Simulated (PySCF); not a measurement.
C₅H₅F₃ (SMILES F/C=C(F)\C=C\CF)

```xyz
13

F    -2.4192    1.6077    1.1956
C    -2.5481    0.3870    0.6660
C    -1.4976   -0.2670    0.1663
F    -1.7379   -1.4953   -0.3447
C    -0.1324    0.1986    0.1142
C     0.8658   -0.5162   -0.4029
C     2.2810   -0.0563   -0.4677
F     2.4454    1.1951    0.0646
H    -3.5574    0.0071    0.6893
H     0.0375    1.1820    0.5274
H     0.6939   -1.5005   -0.8151
H     2.6284   -0.0094   -1.5083
H     2.9361   -0.7322    0.0975
```

Geometry: GFN2-xTB.

Theory: PySCF, PBE0/pcSseg-1, SCF density, gas phase, non-relativistic.

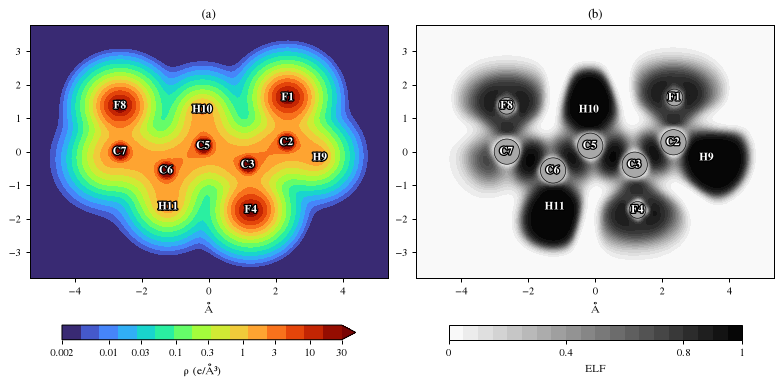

Figure 1. (a) electron density; (b) electron localisation function on the plane of atoms C7, C6 and H11. Grey discs cover the atomic cores in the ELF map.

### What does the map show?

- Atoms in the plane: F, C and H.
- C–C (1.33 Å): ρ is about 2.3 e/Å³ halfway; the ELF peaks at about 0.90 between the atoms: a short, multiple covalent bond.
- C–F (1.34 Å): the density is about 2.3 e/Å³ at the midpoint; the ELF peaks at about 0.85 between the atoms, as expected for a polar covalent bond.
- C–H (1.08 Å): the density is about 2.1 e/Å³ at the midpoint; the ELF climbs to about 1 towards the hydrogen, as it does in any bond to H: an ordinary covalent bond to hydrogen.
- C–C (1.44 Å): ρ at the midpoint is about 1.9 e/Å³; the ELF peaks at about 0.95 between the atoms: a covalent bond.
- C–C (1.49 Å): ρ is about 1.8 e/Å³ halfway; the ELF peaks at about 0.95 between the atoms; localised, covalent bonding.
- The ELF also peaks beside F4, F8 and F1, away from the bonds: lone-pair regions.

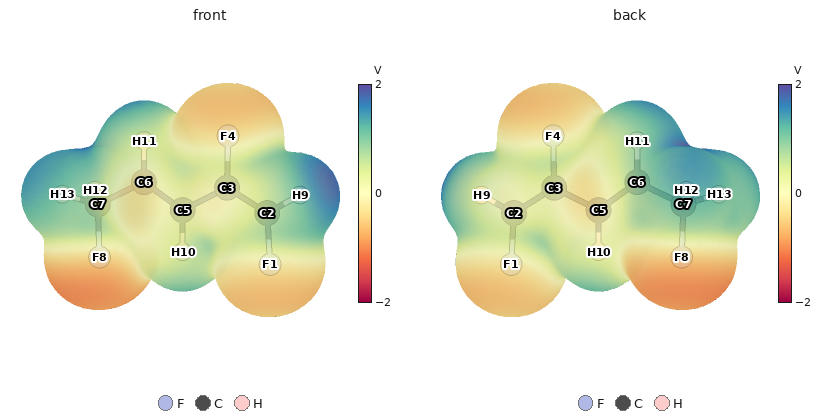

Figure 2. The electrostatic potential painted on the density surface at 0.004 e/bohr³, seen from the front and from behind; the colour scale runs from red (negative) to blue (positive).

### Where is the surface potential most negative and most positive?

The most negative region (about −1.0 V, or −23 kcal/mol for a unit charge) lies over F8, the most positive (about +1.8 V, or +42 kcal/mol for a unit charge) over C7 and H9.

### What dipole moment does the calculation give?

Its dipole moment is 1.72 D.

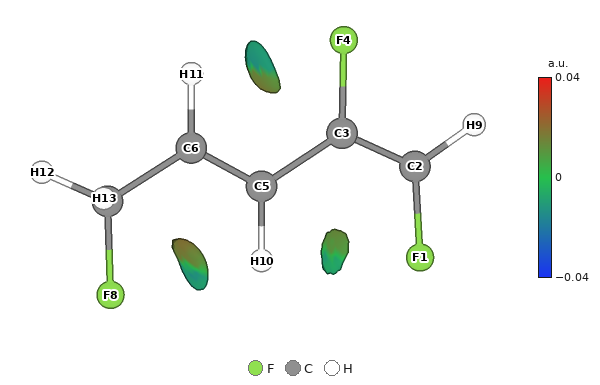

Figure 3. Non-covalent interaction (NCI) plot: the surface where the reduced density gradient is 0.6, for densities under 0.05 a.u., coloured by sign(λ₂)ρ; seen at a tilt.

### Which non-covalent interactions does the plot reveal?

- Between C6 and H11 on one side and F4 and C3 on the other: a weak contact, attractive (blue-green) on one side and crowded (olive to red) on the other
- Between F8 and C7 on one side and C5 and H10 on the other: a weak contact, attractive (blue-green) on one side and crowded (olive to red) on the other
- Near H10, F1 and C5: mostly steric crowding (olive to red)

Time and hardware: the PBE0/pcSseg-1 NMR shielding run behind this (13 atoms in its input) took 41 s of wall time on one thread of Arm Neoverse N1, with a peak memory of 0.7 GiB. The host was shared with other jobs, which can slow a run.
